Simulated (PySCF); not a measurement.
**NMR shielding calculation, with input and output: C₂H₁₁NOSi₂**

System: C₂H₁₁NOSi₂.
Method: GIAO PBE0/pcSseg-1 NMR shielding, non-relativistic, gas phase (PySCF 2.14.0).

The geometry comes from this level: GFN2-xTB. Figures and captions count atoms from 1; the log counts them from 0 in places.

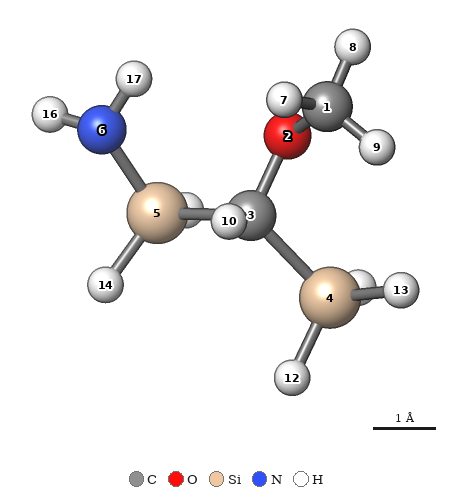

**Figure 1.** The structure as given in the input (ball-and-stick view, seen at a tilt; atoms are numbered from 1 in the order of the input). Bond lengths as drawn: C–H 1.09 to 1.10 Å, C–O 1.40 to 1.44 Å, C–Si 1.90 to 1.91 Å, H–N 1.01 Å, H–Si 1.46 to 1.47 Å and N–Si 1.72 Å.

## Input
```
{"job": {"kind": "nmr", "xc": "PBE0", "basis": "pcSseg-1"}, "charge": 0, "multiplicity": 1}
C     -1.639975     0.050146     1.485083
O     -0.459552    -0.433916     0.916702
C     -0.151191     0.128650    -0.376379
Si    -1.021400    -0.884476    -1.731943
Si     1.757121     0.144763    -0.439499
N      2.224711     1.047183     0.950168
H     -1.583991     1.134370     1.656123
H     -1.761148    -0.457848     2.441623
H     -2.512861    -0.155714     0.854541
H     -0.496888     1.170172    -0.394905
H     -0.546005    -2.264548    -1.671980
H     -0.728578    -0.266740    -3.025510
H     -2.475812    -0.885851    -1.530390
H      2.233993     0.899218    -1.600393
H      2.233948    -1.243242    -0.499060
H      3.203826     1.166123     1.154029
H      1.716805     0.863740     1.801881
```

The first line tells a small driver script what to run in PySCF; the rest is the geometry in Å.

Launch command:
```bash
OMP_NUM_THREADS=1 python <driver script> task.json out
```

## Log
```
coarse grid: 14392 points
cycle   1  E = -791.1251116317  dE =  3.459e-01  |g| = 6.289e-01  |ddm| = 3.537e+00
cycle   2  E = -791.0329942202  dE =  9.212e-02  |g| = 9.298e-01  |ddm| = 1.388e+00
cycle   3  E = -791.2031008669  dE = -1.701e-01  |g| = 8.172e-02  |ddm| = 9.363e-01
cycle   4  E = -791.2040112486  dE = -9.104e-04  |g| = 4.056e-02  |ddm| = 7.081e-02
cycle   5  E = -791.2043179168  dE = -3.067e-04  |g| = 8.916e-03  |ddm| = 3.681e-02
cycle   6  E = -791.2043336071  dE = -1.569e-05  |g| = 1.508e-03  |ddm| = 8.739e-03
cycle   7  E = -791.2043341452  dE = -5.381e-07  |g| = 4.219e-04  |ddm| = 1.831e-03
final grid: 127560 points
cycle   8  E = -791.2459850152  dE = -1.991e-05  |g| = 1.120e-02  |ddm| = 2.039e-02
cycle   9  E = -791.2459607465  dE =  2.427e-05  |g| = 1.610e-02  |ddm| = 1.721e-02
cycle  10  E = -791.2460088825  dE = -4.814e-05  |g| = 1.277e-03  |ddm| = 1.038e-02
cycle  11  E = -791.2460092351  dE = -3.526e-07  |g| = 2.065e-04  |ddm| = 1.328e-03
cycle  12  E = -791.2460092430  dE = -7.869e-09  |g| = 8.311e-05  |ddm| = 2.704e-04
cycle  13  E = -791.2460092444  dE = -1.406e-09  |g| = 2.173e-05  |ddm| = 7.691e-05
cycle  14  E = -791.2460092445  dE = -9.436e-11  |g| = 4.157e-06  |ddm| = 2.160e-05
```

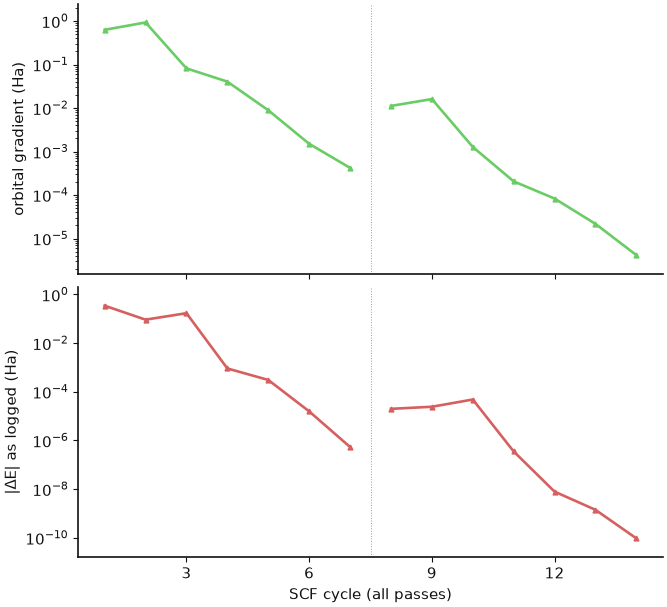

**Figure 2.** Convergence of the self-consistent field: orbital gradient and size of the energy change against the SCF cycle. The dotted line marks the change from a coarse to the final integration grid. The first 7 cycles use a coarse grid, the final grid takes over at cycle 8, and the field converges after 14 cycles in all.

```
converged SCF energy = -791.2460092445

GIAO shielding tensors (ppm)
atom      isotropic    diamagn.    paramagn.     s11        s22        s33       span
  0 C      124.405     245.464    -121.058     86.778    102.826    183.612     96.835
  1 O      344.972     398.955     -53.983    296.331    342.540    396.046     99.715
  2 C      122.050     255.644    -133.594     86.002     93.031    187.118    101.116
  3 Si     438.530     880.617    -442.087    401.853    441.478    472.259     70.406
  4 Si     385.183     880.082    -494.899    349.747    373.835    431.967     82.220
  5 N      266.478     317.144     -50.666    235.448    260.991    302.994     67.546
  6 H       28.551      30.671      -2.120     24.227     26.710     34.714     10.488
  7 H       27.869      29.465      -1.596     23.789     25.030     34.788     10.999
  8 H       28.007      30.675      -2.668     23.643     26.667     33.710     10.067
  9 H       28.597      34.025      -5.428     25.735     27.841     32.216      6.481
 10 H       27.998      29.676      -1.678     24.506     26.434     33.054      8.548
 11 H       28.074      29.169      -1.095     24.678     25.836     33.708      9.031
 12 H       27.388      29.523      -2.134     23.346     26.565     32.254      8.908
 13 H       27.021      29.436      -2.415     23.499     25.527     32.038      8.540
 14 H       26.707      29.990      -3.282     22.830     25.618     31.674      8.844
 15 H       31.816      28.899       2.917     23.831     27.007     44.610     20.779
 16 H       31.203      33.109      -1.906     22.235     30.056     41.320     19.085
```

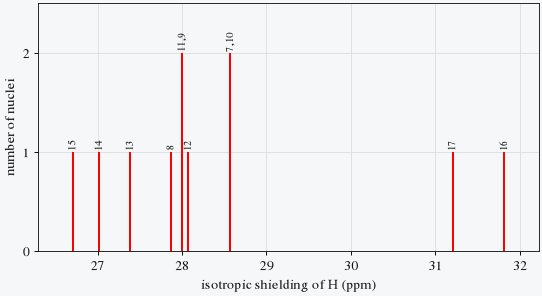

**Figure 3.** Isotropic shieldings of the hydrogen nuclei in this fixed geometry, labelled by atom number; shielding grows to the right, so chemical shift grows to the left. The least shielded is H15 (26.7 ppm), the most shielded H16 (31.8 ppm).

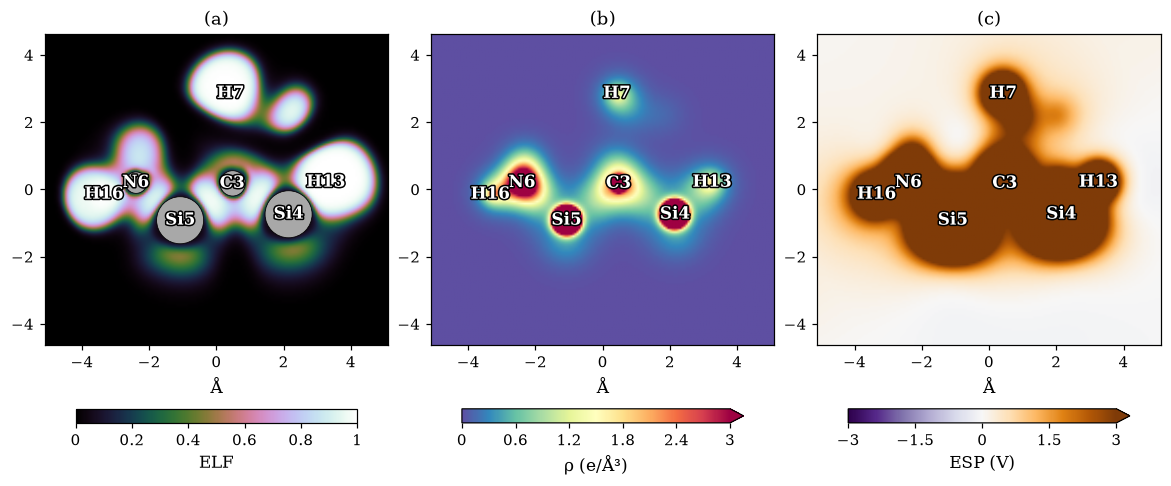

**Figure 4.** (a) electron localisation function; (b) total electron density; (c) electrostatic potential on the plane of atoms C3, Si5 and N6. Grey discs, where drawn, cover atomic cores. Si–N (1.72 Å): ρ at the midpoint is about 1.1 e/Å³; the ELF peaks at about 0.90 between the atoms (a shared but strongly polarised pair). Si–H (1.47 Å): ρ is about 0.8 e/Å³ halfway; the ELF climbs to about 1 towards the hydrogen. The potential has no marked negative region in this plane.

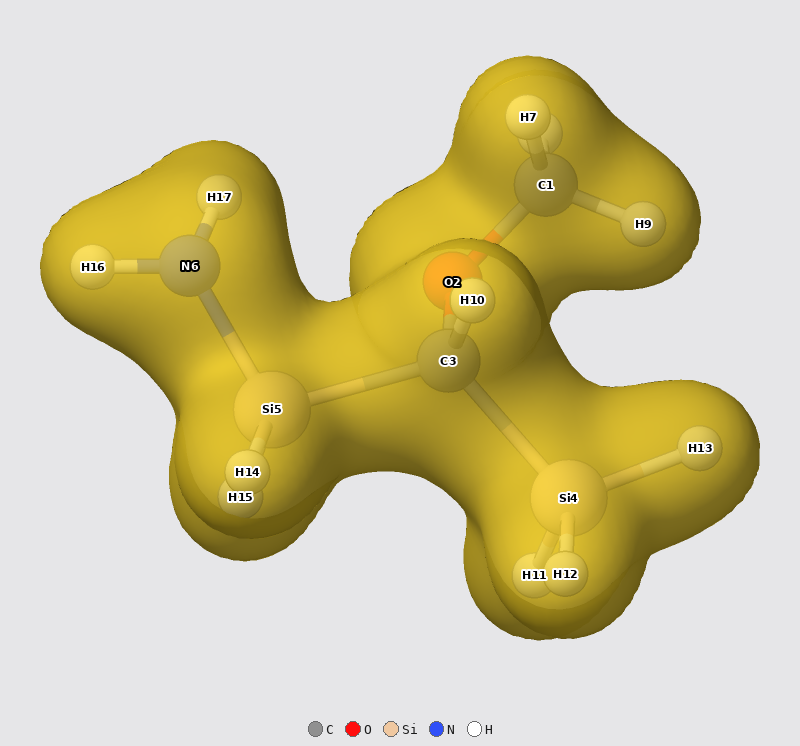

**Figure 5.** Isosurface of the electron density at 0.2 e/Å³ (yellow), seen at a tilt. At this value the surface is in one piece. On the grid the lowest density along these lines, outside the cores, is 1.8 e/Å³ (C–O, 1.40 Å), 0.93 e/Å³ (Si–N, 1.72 Å), 0.77 e/Å³ (C–Si, 1.90 Å) and 2.3 e/Å³ (N–H, 1.01 Å).

## Summary

```json
{"quantity": "outcome", "value": "converged"}
{"quantity": "total energy", "value": "−791.246009 hartree"}
{"quantity": "HOMO", "value": "−6.91 eV"}
{"quantity": "LUMO", "value": "0.53 eV"}
{"quantity": "dipole moment", "value": "1.29 D"}
{"quantity": "isotropic shielding, C", "value": "122.1 to 124.4 ppm"}
{"quantity": "isotropic shielding, O", "value": "345.0 ppm"}
{"quantity": "isotropic shielding, Si", "value": "385.2 to 438.5 ppm"}
{"quantity": "isotropic shielding, N", "value": "266.5 ppm"}
{"quantity": "isotropic shielding, H", "value": "26.7 to 31.8 ppm"}
{"quantity": "hardware", "value": "1 CPU thread, shared host"}
{"quantity": "wall time", "value": "47 s"}
{"quantity": "peak memory", "value": "0.85 GiB"}
```

Hardware: one thread of Arm Neoverse N1. The machine was shared with other jobs.
